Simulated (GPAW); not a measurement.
# Mo L₃ ELNES/XANES of Mo on a W site in WS2 monolayer from DFT

Aim: near-edge spectra at the defect, next to it and farther off in Mo on a W site in WS2 monolayer.

Calculated with GPAW 26.7.0; X-ray absorption from dipole matrix elements to empty bands, plane-wave PAW PBE, without spin-orbit coupling.

### Step 1. The structure

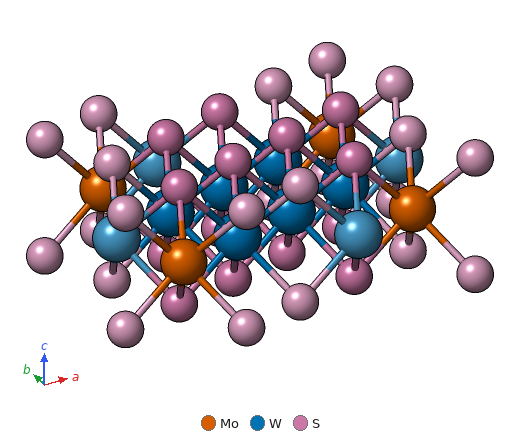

The starting structure, seen from a free direction (molybdenum orange, tungsten blue, sulfur pink). Some periodic images of atoms are drawn too.

The cell holds 21 atoms: 1 Mo, 6 W and 14 S. Cell: a = 8.413 Å, b = 8.413 Å, c = 12.740 Å, α = 90.0°, β = 90.0°, γ = 60.0°. It derives from WS2. Mo on a W site, neutral, in a 21-site supercell of WS2 monolayer. Vacuum lies along c.

### Step 2. Relaxation

Bond lengths around the absorber set the edge shape, so the atoms are relaxed before any spectrum.

relax.py

```python
import numpy as np
from ase import Atoms
from ase.parallel import parprint, paropen
from gpaw import GPAW, PW, FermiDirac, Mixer, MixerDif, setup_paths
from ase.optimize import BFGS

atoms = Atoms('MoW6S14',
    cell=[[-6.36, -5.50792157, 0],
     [1.59, -8.26188235, 0],
     [0, 0, 12.74]],
    scaled_positions=[[0, 0, 0.5],
     [0.2857143, 0.1428571, 0.5],
     [0.1428571, 0.5714286, 0.5],
     [0.5714286, 0.2857143, 0.5],
     [0.4285714, 0.7142857, 0.5],
     [0.8571429, 0.4285714, 0.5],
     [0.7142857, 0.8571429, 0.5],
     [0.7619048, 0.047619, 0.6232339],
     [0.047619, 0.1904762, 0.6232339],
     [0.9047619, 0.6190476, 0.6232339],
     [0.3333333, 0.3333333, 0.6232339],
     [0.1904762, 0.7619048, 0.6232339],
     [0.6190476, 0.4761905, 0.6232339],
     [0.4761905, 0.9047619, 0.6232339],
     [0.7619048, 0.047619, 0.3767661],
     [0.047619, 0.1904762, 0.3767661],
     [0.9047619, 0.6190476, 0.3767661],
     [0.3333333, 0.3333333, 0.3767661],
     [0.1904762, 0.7619048, 0.3767661],
     [0.6190476, 0.4761905, 0.3767661],
     [0.4761905, 0.9047619, 0.3767661]],
    pbc=True)
atoms.calc = GPAW(legacy_gpaw=True, mode=PW(400), xc='PBE', setups={},
    kpts={'size': (2, 2, 1), 'gamma': True}, occupations=FermiDirac(0.08),
    charge=0, mixer=Mixer(0.05, 8, 50), maxiter=150,
    convergence={'density': 0.0001}, txt='relax.txt')
steps = []
opt = BFGS(atoms, logfile='-')
opt.attach(lambda: steps.append([atoms.get_potential_energy(), float(np.linalg.norm(atoms.get_forces(), axis=1).max())]))
done = opt.run(fmax=0.06, steps=35)
out = dict(done=bool(done), steps=steps, frac=atoms.get_scaled_positions().tolist())
import json
with paropen('out.json', 'w') as f:
    json.dump(out, f)
```

The run is started by

```sh
$ OMP_NUM_THREADS=1 mpirun -n 4 gpaw python relax.py
```

Numbers of over 12 decimals in the logs are rounded to 6 here.

The program printed:

```text
Input parameters:
  convergence: {density: 0.0001}
  kpts: {gamma: True,
         size: (2, 2, 1)}
  maxiter: 150
  mixer: {backend: pulay,
          beta: 0.05,
          method: separate,
          nmaxold: 8,
          weight: 50}
  mode: {ecut: 400.0,
         name: pw}
  occupations: {fixmagmom: False,
                name: fermi-dirac,
                width: 0.08}
  xc: PBE

Initialize ...

[...]
Gap: 2.123 eV
Transition (v -> c):
  (s=0, k=0, n=90, [0.00, 0.00, 0.00]) -> (s=0, k=2, n=91, [0.50, 0.00, 0.00])
Direct/indirect transitions are different
Direct gap: 2.256 eV
Transition at: (s=0, k=0, n=90, [0.00, 0.00, 0.00])

Forces in eV/Ang:
[...]
19 S    -0.02127    0.01041   -0.04618
 20 S     0.01965    0.01322   -0.04618
Step     Time          Energy          fmax
BFGS:    0 22:30:34     -155.451498        0.113309
BFGS:    1 22:30:59     -155.453128        0.057768
[key lines of the parts left out:]
Converged after 8 iterations.
Dipole moment: (9.180428, 26.501611, -0.000000) |e|*Ang
Free energy:   -155.453128
Fermi level: 1.81695
```

Wall time 95 s (4 MPI ranks of Arm Neoverse V2, shared host); peak memory 0.53 GiB; 6.3 min of CPU time.

In 1 steps the energy fell by 2 meV (energies extrapolated to zero smearing) and the largest force to 0.058 eV/Å. No atom moved by more than 0.005 Å.

### Step 3. The field without a hole

A plain self-consistent run shows whether there is a gap, which decides the set-up of the core-hole run.

scf.py

```python
import numpy as np
from ase import Atoms
from ase.parallel import parprint, paropen
from gpaw import GPAW, PW, FermiDirac, Mixer, MixerDif, setup_paths
from gpaw.test import gen
setup_paths.insert(0, '.')
gen('Mo', name='nch2p', xcname='PBE', corehole=(2, 1, 0), write_xml=True)
from gpaw.mpi import world
world.barrier()

atoms = Atoms('MoW6S14',
    cell=[[-6.36, -5.50792157, 0],
     [1.59, -8.26188235, 0],
     [0, 0, 12.74]],
    scaled_positions=[[1, 1, 0.5],
     [0.2855063, 0.1429634, 0.5],
     [0.1429634, 0.5715302, 0.5],
     [0.5715302, 0.2855063, 0.5],
     [0.4284403, 0.7141959, 0.5],
     [0.8573638, 0.4284403, 0.5],
     [0.7141959, 0.8573638, 0.5],
     [0.7618595, 0.047631, 0.6232653],
     [0.047631, 0.1905095, 0.6232653],
     [0.904766, 0.6190628, 0.62333],
     [0.3333333, 0.3333333, 0.6233239],
     [0.1905095, 0.7618595, 0.6232653],
     [0.6190628, 0.4761712, 0.62333],
     [0.4761712, 0.904766, 0.62333],
     [0.7618595, 0.047631, 0.3767347],
     [0.047631, 0.1905095, 0.3767347],
     [0.904766, 0.6190628, 0.37667],
     [0.3333333, 0.3333333, 0.3766761],
     [0.1905095, 0.7618595, 0.3767347],
     [0.6190628, 0.4761712, 0.37667],
     [0.4761712, 0.904766, 0.37667]],
    pbc=True)
atoms.calc = calc = GPAW(legacy_gpaw=True, mode=PW(400), xc='PBE', setups={0: 'nch2p'},
    kpts={'size': (2, 2, 1), 'gamma': True}, occupations=FermiDirac(0.05),
    charge=0, mixer=Mixer(0.05, 8, 50), maxiter=150,
    convergence={'density': 0.0001}, txt='scf.txt')
energy = atoms.get_potential_energy() + calc.get_reference_energy()
ef = calc.get_fermi_level()
out = dict(energy=energy, fermi=ef, forces=atoms.get_forces().tolist())
parprint(f'all-electron energy {energy:.4f} eV, Fermi level {ef:.4f} eV')
ev = np.array([[calc.get_eigenvalues(k, s) for k in range(len(calc.get_ibz_k_points()))] for s in range(calc.get_number_of_spins())])
out['homo'], out['lumo'], out['counts'] = ev[ev < ef].max(), ev[ev > ef].min(), sorted(set((ev < ef).sum((0, 2)).tolist()))
out['filled'] = (ev[:, 0] < ef).sum(1).tolist()
import json
with paropen('out.json', 'w') as f:
    json.dump(out, f)
```

The run is started by

```sh
$ OMP_NUM_THREADS=1 mpirun -n 4 gpaw python scf.py
```

The program printed:

```text
Input parameters:
  convergence: {density: 0.0001}
  kpts: {gamma: True,
         size: (2, 2, 1)}
  maxiter: 150
  mixer: {backend: pulay,
          beta: 0.05,
          method: separate,
          nmaxold: 8,
          weight: 50}
  mode: {ecut: 400.0,
         name: pw}
  occupations: {fixmagmom: False,
                name: fermi-dirac,
                width: 0.05}
  setups: {0: nch2p}
  xc: PBE

Initialize ...

[... PAW data sets ...]

Reference energy: -2894770.782236  # eV

Spin-paired calculation

[... convergence settings ...]
Symmetries present (total): 2
  [... symmetry matrices ...]

4 k-points: 2 x 2 x 1 Monkhorst-Pack grid + [1/4,1/4,0.000000]
4 k-points in the irreducible part of the Brillouin zone
       k-points in crystal coordinates                weights
   0:     0.00000000    0.00000000    0.00000000          1/4
   1:     0.00000000    0.50000000    0.00000000          1/4
   2:     0.50000000    0.00000000    0.00000000          1/4
   3:     0.50000000    0.50000000    0.00000000          1/4

Wave functions: Plane wave expansion
  Cutoff energy: 400.000 eV
  Number of coefficients (min, max): 14226, 14243
  Pulay-stress correction: 0.000000 eV/Ang^3 (de/decut=0.000000)
  Using FFTW library
  Wavefunction extrapolation:
    Improved wavefunction reuse through dual PAW basis

Occupation numbers: Fermi-Dirac:
  width: 0.0500  # eV

Eigensolver
   Davidson(niter=2)

Densities:
  Coarse grid: 40*40*60 grid
  Fine grid: 80*80*120 grid
  Total Charge: 0.000000

Density mixing:
  Method: separate
  Backend: pulay
  Linear mixing parameter: 0.05
  old densities: 8
  Width of damping distribution: 1.1
  Damping of long wavelength oscillations: 50

[... Hamiltonian set-up ...]
Number of atoms: 21
Number of atomic orbitals: 147
Number of bands in calculation: 114
Number of valence electrons: 182
Bands to converge: occupied

... initialized

Initializing position-dependent things.

Density initialized from atomic densities
Creating initial wave functions:
  114 bands from LCAO basis set

                           S

             S       SW
               S       S
                W       W  S
          S  S    S  S
           W       W
               S       S
             W
       Mo S       S

Atomic positions and initial magnetic moments

Positions:
   0 Mo    -4.770000  -13.769804    6.370000    ( 0.0000,  0.0000,  0.0000)
   1 W     -1.588508   -2.753693    6.370000    ( 0.0000,  0.0000,  0.0000)
   2 W     -0.000514   -5.509346    6.370000    ( 0.0000,  0.0000,  0.0000)
   3 W     -3.180977   -5.506763    6.370000    ( 0.0000,  0.0000,  0.0000)
   4 W     -1.589309   -8.260418    6.370000    ( 0.0000,  0.0000,  0.0000)
   5 W     -4.771614   -8.262016    6.370000    ( 0.0000,  0.0000,  0.0000)
   6 W     -3.179077  -11.017174    6.370000    ( 0.0000,  0.0000,  0.0000)
[...]
18 S     -0.000284   -7.343705    4.799600    ( 0.0000,  0.0000,  0.0000)
  19 S     -3.180127   -7.343820    4.798776    ( 0.0000,  0.0000,  0.0000)
  20 S     -1.589871  -10.097784    4.798776    ( 0.0000,  0.0000,  0.0000)

Unit cell:
           periodic     x           y           z      points  spacing
  1. axis:    yes   -6.360000   -5.507922    0.000000    40     0.1822
  2. axis:    yes    1.590000   -8.261882    0.000000    40     0.1822
  3. axis:    yes    0.000000    0.000000   12.740000    60     0.2123

  Lengths:   8.413489   8.413489  12.740000
  Angles:   90.000000  90.000000  60.000000

Effective grid spacing dv^(1/3) = 0.2011

iter:   1  -158.857607
iter:   2  -158.344064   -0.80  -1.21
iter:   3  -156.888754   -1.38  -1.23
iter:   4  -155.835299   -1.48  -1.30
iter:   5  -155.499810   -1.58  -1.43
iter:   6  -156.045515   -1.62  -1.68
iter:   7  -155.744127   -2.58  -1.84
iter:   8  -155.500224   -2.36  -1.91
iter:   9  -155.461992   -2.83  -2.24
iter:  10  -155.454665c  -3.50  -2.62
iter:  11  -155.455650c  -3.48  -2.78
iter:  12  -155.454140c  -3.98  -2.88
iter:  13  -155.452056c  -4.21  -3.00
iter:  14  -155.452059c  -5.10  -3.70
iter:  15  -155.452031c  -5.60  -3.75
iter:  16  -155.452037c  -5.68  -3.94
iter:  17  -155.452022c  -6.15  -3.87
iter:  18  -155.452020c  -6.41  -4.11c
iter:  19  -155.452020c  -6.79  -4.27c
iter:  20  -155.452019c  -6.96  -4.53c
iter:  21  -155.452019c  -7.32  -4.84c
iter:  22  -155.452019c  -7.55c -4.90c

Converged after 22 iterations.

Dipole moment: (9.180187, 26.500922, -0.000000) |e|*Ang

Energy contributions relative to reference atoms: (reference = -2894770.782236)

Kinetic:        +86.472151
Potential:     -107.359349
External:        +0.000000
XC:            -134.840408
Entropy (-ST):   -0.000000
Local:           +0.275587
SIC:             +0.000000
--------------------------
Free energy:   -155.452019
Extrapolated:  -155.452019

Showing only first 2 kpts
 Kpt  Band  Eigenvalues  Occupancy
  0    89      0.08330    2.00000
  0    90      0.80989    2.00000
  0    91      3.06563    0.00000
  0    92      3.06564    0.00000

  1    89      0.52920    2.00000
  1    90      0.53486    2.00000
  1    91      2.93241    0.00000
  1    92      3.09020    0.00000

Fermi level: 1.84556

Gap: 2.123 eV
Transition (v -> c):
  (s=0, k=0, n=90, [0.00, 0.00, 0.00]) -> (s=0, k=1, n=91, [0.00, 0.50, 0.00])
Direct/indirect transitions are different
Direct gap: 2.256 eV
Transition at: (s=0, k=0, n=90, [0.00, 0.00, 0.00])

Forces in eV/Ang:
  0 Mo   -0.00000    0.00000    0.00000
  1 W     0.06347    0.00922    0.00000
  2 W    -0.02375   -0.05958    0.00000
  3 W    -0.03974    0.05037    0.00000
  4 W     0.02098    0.06096    0.00000
  5 W    -0.06329   -0.01232    0.00000
  6 W     0.04234   -0.04865    0.00000
[...]
18 S    -0.01380    0.00913   -0.03000
 19 S    -0.01599    0.00949   -0.05334
 20 S     0.01624    0.00903   -0.05333
Scalar-relativistic atomic PBE calculation for Mo (Molybdenum, Z=42)
Core hole in 2p state (2p occupation: 6.0)
750 radial gridpoints.
|------------------------------------------------|
|------------------------------------------------|
[... the atom generator's iteration count ...]

Energy contributions:
-------------------------
Kinetic:    +4170.986762
XC:          -123.440067
Potential:  -8094.899286
-------------------------
Total:      -4047.352591

state      eigenvalue         ekin         rmax
-----------------------------------------------
1s^2.0 :  -727.913409   923.883297        0.023
2s^2.0 :  -102.830121   186.951624        0.130
2p^6.0 :   -91.979552   179.937345        0.104
3s^2.0 :   -17.503128    49.305791        0.384
3p^6.0 :   -13.938035    45.590070        0.377
3d^10.0:    -8.121184    40.160970        0.323
4s^2.0 :    -2.363253    11.014222        0.989
4p^6.0 :    -1.414509     8.855203        1.072
4d^5.0 :    -0.137943     3.934393        1.383
5s^1.0 :    -0.150085     1.099519        2.948
5p^0.0 :    -0.038372     0.455888        4.116
-----------------------------------------------
(units: Bohr and Hartree)

Generating PAW setup
Kinetic energy of the core from tauc = 4155.145834655584
Cutoffs:
rc(s)=2.340
rc(p)=2.450
rc(d)=2.450
rc(vbar)=2.340
rc(comp)=2.270
rc(nct)=2.450

Kinetic energy of the core states: 4075.055618
Charge: 0.0
Core electrons: 28.0
Valence electrons: 14.0
Pseudo-core charge: 0.000407
Shape function alpha=1.941
Pseudo-electron charge 7.296005
state    eigenvalue         norm
--------------------------------
4s(2) :    -2.363253     0.496925
5s(1) :    -0.150085     0.978120
4p(6) :    -1.414509     0.335875
5p(0) :    -0.038372     0.985136
4d(5) :    -0.137943     0.661676
*d    :     0.862057
--------------------------------

Diagonalizing with gridspacing h=0.050

state   all-electron     PAW
-------------------------------
4s:      -2.363253    -2.363925
4p:      -1.414509    -1.415820
4d:      -0.137943    -0.139490
*f:                    0.064731
-------------------------------
all-electron energy -2894926.2343 eV, Fermi level 1.8456 eV
```

Run time: 71 s. Hardware: 4 MPI ranks; peak memory 0.5 GiB; 4.7 min of CPU time.

The mesh shows a gap of 2.12 eV. The excited electron is kept all the same, which keeps the cell neutral.

### Step 4. Reference energy of the cell

The photon energy needs a difference of total energies, so the cell and mesh of the coming hole run are first run without a hole.

Edit scf.py of step 3 so:

```diff
@@ -14,3 +14,3 @@
      [0, 0, 12.74]],
-    scaled_positions=[[1, 1, 0.5],
+    scaled_positions=[[0, 0, 0.5],
      [0.2855063, 0.1429634, 0.5],
@@ -37,3 +37,3 @@
 atoms.calc = calc = GPAW(legacy_gpaw=True, mode=PW(400), xc='PBE', setups={0: 'nch2p'},
-    kpts={'size': (2, 2, 1), 'gamma': True}, occupations=FermiDirac(0.05),
+    kpts={'size': (2, 2, 1), 'gamma': True}, occupations=FermiDirac(0.02),
     charge=0, mixer=Mixer(0.05, 8, 50), maxiter=150,
```

The program printed:

```text
Input parameters:
  convergence: {density: 0.0001}
  kpts: {gamma: True,
         size: (2, 2, 1)}
  maxiter: 150
  mixer: {backend: pulay,
          beta: 0.05,
          method: separate,
          nmaxold: 8,
          weight: 50}
  mode: {ecut: 400.0,
         name: pw}
  occupations: {fixmagmom: False,
                name: fermi-dirac,
                width: 0.02}
  setups: {0: nch2p}
  xc: PBE

Initialize ...

[...]
5s(1) :    -0.150085     0.978120
4p(6) :    -1.414509     0.335875
5p(0) :    -0.038372     0.985136
4d(5) :    -0.137943     0.661676
*d    :     0.862057
--------------------------------

Diagonalizing with gridspacing h=0.050

state   all-electron     PAW
-------------------------------
4s:      -2.363253    -2.363925
4p:      -1.414509    -1.415820
4d:      -0.137943    -0.139490
*f:                    0.064731
-------------------------------
all-electron energy -2894926.2343 eV, Fermi level 1.7919 eV
[key lines of the parts left out:]
Converged after 22 iterations.
Dipole moment: (9.180187, 26.500922, -0.000000) |e|*Ang
Free energy:   -155.452019
Fermi level: 1.79191
```

The job ended after 71 s (4 MPI ranks; peak memory 0.5 GiB).

Reference energy: -2894926.234 eV with the cores included.

[end of part 1 of 3]

[Banner, clock and machine lines of the logs are left out without a mark of their own.]

[Logs are printed without paths, hosts, clocks, repeated set-up lines and the standing remarks that a program may print on its own settings, such as how far it seeks lower states.]

[Hosts, paths, dates, database ids (printed as entryN), source tags and the programs' standing remarks are cut or masked in the printed files.]

[Lists of maxima count a maximum above −3 eV only where it reaches 4 % of the highest in the window and stands out from its surroundings by 2 % of it (1.5 % where it reaches 55 %); shoulders and weaker maxima are passed over, and of the rest the first, up to two pre-edge ones and the few strongest are named.]
